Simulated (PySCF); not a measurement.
## Run report: Lr⁶⁷⁺, atomic calculation

- system: Lr⁶⁷⁺, configuration 1s2 2s2 2p6 3s2 3p6 3d10 4s2 4p6, multiplicity 1.
- method: unrestricted B3LYP, even-tempered 17s14p7d4f4g, spin-free X2C-1e, Gaussian nucleus (PySCF)

**Input file**
```python
from pyscf import gto, scf, dft, mp, cc
mol = gto.M(atom="Lr 0 0 0", charge=67, spin=0, symmetry="D2h",
            basis=gto.etbs([(0, 17, 12, 2.5), (1, 14, 15, 2.5), (2, 7, 27, 2.5), (3, 4, 74, 2.7), (4, 4, 110, 2.7)]),
            nucmod="G")
mf = dft.UKS(mol, xc="B3LYP").sfx2c1e()
mf.irrep_nelec = {'Ag': (6, 6), 'B1g': (1, 1), 'B2g': (1, 1), 'B3g': (1, 1), 'B1u': (3, 3), 'B2u': (3, 3), 'B3u': (3, 3)}
mf.kernel()
```

The script is an equivalent of what the driver set up; the driver started from orbitals of its own, so the log can be shorter than this script's would be, and it computed the properties (radii, ⟨L²⟩, response) afterwards. It held the occupations shell by shell, which the script's counts by irreducible representation don't always enforce.

Hardware: 1 CPU thread, shared host.

**Output (extracts)**
```
damping factor = 0
level_shift factor = 0
DIIS = <class 'pyscf.scf.diis.CDIIS'>
diis_start_cycle = 1
diis_space = 10
diis_damp = 0
SCF conv_tol = 1e-09
SCF conv_tol_grad = None
number electrons alpha = 18  beta = 18
XC functionals = B3LYP
    P. J. Stephens, F. J. Devlin, C. F. Chabalowski, and M. J. Frisch.,  J. Phys. Chem. 98, 11623 (1994)
cycle= 1 E= -33607.1491441398  delta_E= -0.0315  |g|= 0.0466  |ddm|= 0.0282
cycle= 2 E= -33607.1491447196  delta_E= -5.8e-07  |g|= 0.00115  |ddm|= 0.000455
cycle= 3 E= -33607.1491447208  delta_E= -1.24e-09  |g|= 8.01e-05  |ddm|= 2.17e-05
cycle= 4 E= -33607.1491447209  delta_E= -5.09e-11  |g|= 4.44e-06  |ddm|= 2.12e-06
converged SCF energy = -33607.1491447209  <S^2> = -2.8421709e-14  2S+1 = 1
```

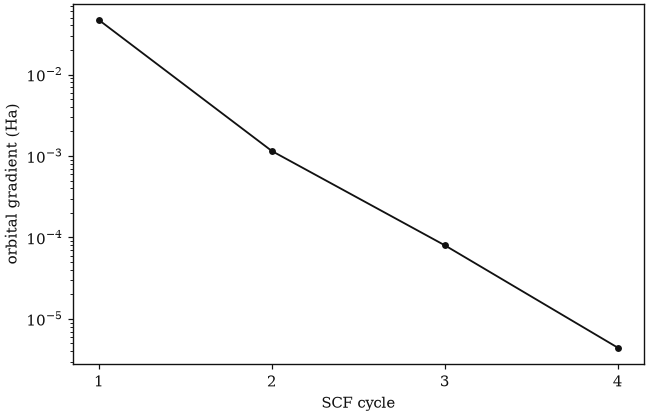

Convergence: orbital gradient against the SCF cycle. The residual falls at every step. It goes from 0.047 to 4.4×10⁻⁶ in 4 steps.

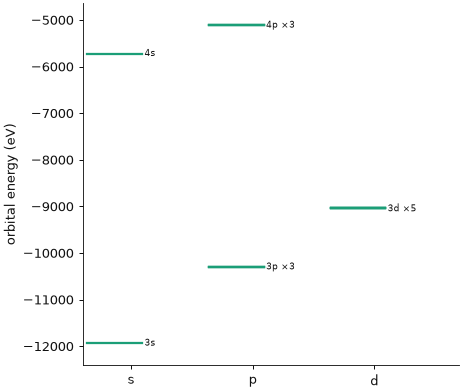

Orbital energies of the mean field, from the top down to −11.94 keV, by angular momentum; ×n counts the orbitals under one label. The highest filled orbital is 4p at −5113 eV, the lowest empty one d at −4564 eV.

**Key numbers**

- outcome: converged
- total energy: −33607.1491 hartree
- SCF iterations: 4
- CPU time: 5.8 s (integrals apart)
